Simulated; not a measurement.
# Electronic density of states of amorphous Si₀.₃₇₅Ge₀.₆₂₅ by PBEsol, PBE and r²SCAN

Amorphous Si₀.₃₇₅Ge₀.₆₂₅. The cell has 72 atoms. It was melted and quenched with a classical force field, then relaxed with PBE. The same atoms were then run with PBEsol, PBE and r²SCAN, each at the Γ point alone. Each curve has its zero at its own highest filled level.

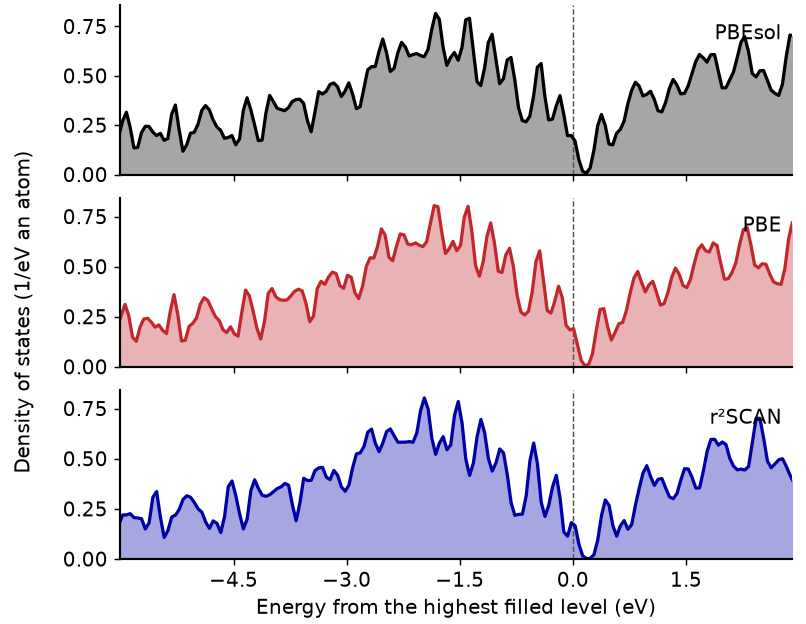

| functional | gap (eV) |
| --- | --- |
| PBEsol | 0.34 |
| PBE | 0.35 |
| r²SCAN | 0.40 |

From PBEsol to r²SCAN the gap grows by 0.06 eV, from 0.34 to 0.40 eV.

Values given without a source come from calculations.

Wall times of the underlying runs (SCF and DOS, Si3Ge5, 72 atoms, k-mesh 1×1×1), all on 4 threads of Arm Neoverse V1, shared host:

| level | cutoff | wall time |
| --- | --- | --- |
| PBE | 420 eV | 47 s |
| r2SCAN | 500 eV | 95 s |
| PBEsol | 420 eV | 35 s |
